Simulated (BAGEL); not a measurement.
# BPH4Cl− (SMILES P[BH2-]Cl): HF/STO-3G (density fitting with qzvpp-jkfit)

What is the vertical ionisation energy of BPH4Cl− at HF/STO-3G (density fitting with qzvpp-jkfit)? 

The calculation is run with BAGEL 1.2.2.

### Step 1. The system as given

BPH4Cl− has 7 atoms, charge -1, and is taken as a singlet. As SMILES, `P[BH2-]Cl`. The coordinates come from a GFN2-xTB relaxation. This is one conformer, not always the lowest.

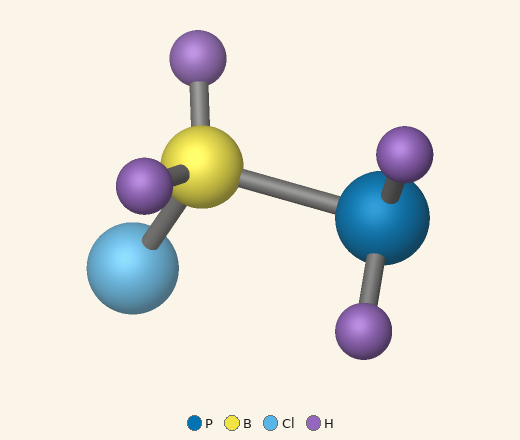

The structure, seen from a chosen angle (phosphorus blue, boron yellow, chlorine blue, hydrogen purple).

### Step 2. A single-point energy at HF/STO-3G (density fitting with qzvpp-jkfit)

job.json

```json
{ "bagel" : [

{
  "title" : "molecule",
  "basis" : "sto-3g",
  "df_basis" : "qzvpp-jkfit",
  "angstrom" : true,
  "geometry" : [
    { "atom" : "P", "xyz" : [      -1.254890,       0.303230,      -0.113500 ] },
    { "atom" : "B", "xyz" : [       0.635280,      -0.030820,       0.389500 ] },
    { "atom" : "Cl", "xyz" : [       0.664850,      -1.615020,       1.354400 ] },
    { "atom" : "H", "xyz" : [      -1.363360,      -0.640060,      -1.119330 ] },
    { "atom" : "H", "xyz" : [      -1.001300,       1.302730,      -1.037310 ] },
    { "atom" : "H", "xyz" : [       1.315820,      -0.173880,      -0.586990 ] },
    { "atom" : "H", "xyz" : [       1.003600,       0.853800,       1.113230 ] }
  ]
},

{ "title" : "hf", "charge" : -1 },

{ "title" : "print", "file" : "orbitals.molden", "orbitals" : true }

]}
```

On the command line:

```console
$ BAGEL_NUM_THREADS=1 BAGEL job.json > job.out
```

Log:

```text
* using 1 threads per process

  ===============================================================
  ===============================================================

  *** Geometry ***

  { "atom" : "P", "xyz" : [     -2.371398,      0.573022,     -0.214484 ] },
  { "atom" : "B", "xyz" : [      1.200505,     -0.058241,      0.736048 ] },
  { "atom" : "Cl", "xyz" : [      1.256384,     -3.051945,      2.559445 ] },
  { "atom" : "H", "xyz" : [     -2.576377,     -1.209538,     -2.115227 ] },
  { "atom" : "H", "xyz" : [     -1.892183,      2.461803,     -1.960232 ] },
  { "atom" : "H", "xyz" : [      2.486539,     -0.328586,     -1.109250 ] },
  { "atom" : "H", "xyz" : [      1.896529,      1.613448,      2.103700 ] },

  Number of auxiliary basis functions:      403

  Since a DF basis is specified, we compute 2- and 3-index integrals:
    o Being stored without compression. Storage requirement is 0.002 GB

  Number of basis functions:       27
  Number of electrons      :       41

    * METHOD: MOLECULE                             0.09

  *** RHF ***

  === Nuclear Repulsion ===
   125.2316167133

      * DIIS with orbital gradients will be used.

  === RHF iteration (sto-3g) ===
      0       -818.13687897          0.00888068           0.01
      1       -818.16568684          0.00204233           0.01
      2       -818.16749713          0.00044676           0.01
      3       -818.16757288          0.00005112           0.01
      4       -818.16757398          0.00000933           0.01
      5       -818.16757402          0.00000140           0.01
      6       -818.16757402          0.00000020           0.01
      7       -818.16757402          0.00000003           0.01
      8       -818.16757402          0.00000001           0.01
    * SCF iteration converged.

    * Permanent dipole moment:
           (    0.706123,    -0.045624,     0.245114) a.u.

    * METHOD: HF                                   0.15

    * METHOD: PRINT                                0.00

  ===============================================================
```

Wall time 0.4 s (1 thread of Arm Neoverse V2, shared host); peak memory 0.082 GiB.

### Step 3. Doublet neutral BPH4Cl at the same level

calc.json

```json
{ "bagel": [

{
  "title": "molecule",
  "basis": "sto-3g",
  "df_basis": "qzvpp-jkfit",
  "angstrom": true,
  "geometry": [
    { "atom": "P", "xyz": [      -1.254890,       0.303230,      -0.113500 ] },
    { "atom": "B", "xyz": [       0.635280,      -0.030820,       0.389500 ] },
    { "atom": "Cl", "xyz": [       0.664850,      -1.615020,       1.354400 ] },
    { "atom": "H", "xyz": [      -1.363360,      -0.640060,      -1.119330 ] },
    { "atom": "H", "xyz": [      -1.001300,       1.302730,      -1.037310 ] },
    { "atom": "H", "xyz": [       1.315820,      -0.173880,      -0.586990 ] },
    { "atom": "H", "xyz": [       1.003600,       0.853800,       1.113230 ] }
  ]
},

{ "title": "uhf", "nopen": 1 },

{ "title": "print", "file": "orbitals.molden", "orbitals": true }

]}
```

On the command line:

```console
$ BAGEL_NUM_THREADS=1 BAGEL calc.json > calc.out
```

Log:

```text
* using 1 threads per process

  ===============================================================
  ===============================================================

  *** Geometry ***

  { "atom" : "P", "xyz" : [     -2.371398,      0.573022,     -0.214484 ] },
  { "atom" : "B", "xyz" : [      1.200505,     -0.058241,      0.736048 ] },
  { "atom" : "Cl", "xyz" : [      1.256384,     -3.051945,      2.559445 ] },
  { "atom" : "H", "xyz" : [     -2.576377,     -1.209538,     -2.115227 ] },
  { "atom" : "H", "xyz" : [     -1.892183,      2.461803,     -1.960232 ] },
  { "atom" : "H", "xyz" : [      2.486539,     -0.328586,     -1.109250 ] },
  { "atom" : "H", "xyz" : [      1.896529,      1.613448,      2.103700 ] },

  Number of auxiliary basis functions:      403

  Since a DF basis is specified, we compute 2- and 3-index integrals:
    o Being stored without compression. Storage requirement is 0.002 GB

  Number of basis functions:       27
  Number of electrons      :       41

    * METHOD: MOLECULE                             0.09

  *** Open-shell HF ***

  === Nuclear Repulsion ===
   125.2316167133

      * DIIS with orbital gradients will be used.

  === UHF iteration (sto-3g) ===
      0       -818.10892928          0.02231049           0.02
      1       -818.16106183          0.00518632           0.02
      2       -818.16442226          0.00178304           0.02
      3       -818.16498922          0.00054077           0.02
      4       -818.16508559          0.00021799           0.02
      5       -818.16512178          0.00006389           0.02
      6       -818.16512834          0.00003533           0.02
      7       -818.16513054          0.00002086           0.02
      8       -818.16513101          0.00000751           0.02
      9       -818.16513105          0.00000307           0.02
     10       -818.16513108          0.00000177           0.02
     11       -818.16513109          0.00000076           0.02
     12       -818.16513109          0.00000023           0.02
     13       -818.16513109          0.00000012           0.02
     14       -818.16513109          0.00000007           0.02
     15       -818.16513109          0.00000004           0.02
     16       -818.16513109          0.00000002           0.02
     17       -818.16513109          0.00000001           0.02
    * SCF iteration converged.

    * S^2 (UHF) is 0.7572

    * Permanent dipole moment:
           (    1.975276,    -1.246481,     1.276302) a.u.

    * METHOD: UHF                                  0.47

    * METHOD: PRINT                                0.00

  ===============================================================
```

Run time: 0.72 s. Hardware: 1 thread of Arm Neoverse V2, shared host; peak memory 0.082 GiB.

### Step 4. Outcome

At HF/STO-3G (density fitting with qzvpp-jkfit):

```
                                                              quantity          value
                                         singlet BPH4Cl−: total energy  -818.16757 Eh
                                          singlet BPH4Cl−: HOMO energy       -0.88 eV
                                          singlet BPH4Cl−: LUMO energy       18.75 eV
singlet BPH4Cl−: HOMO–LUMO gap (to an unbound level, set by the basis)       19.63 eV
                                  doublet neutral BPH4Cl: total energy  -818.16513 Eh
                                 doublet neutral BPH4Cl: dipole moment         6.77 D
                                          doublet neutral BPH4Cl: ⟨S²⟩          0.757
                   vertical detachment energy (to the doublet neutral)       0.066 eV
```

**Reading.** Removing an electron at fixed nuclei costs 0.07 eV (1.5 kcal/mol). The negative HOMO energy of the first species, 0.88 eV, lies 0.81 eV above that difference. In a minimal basis such a difference can be off by several eV, whatever the method.
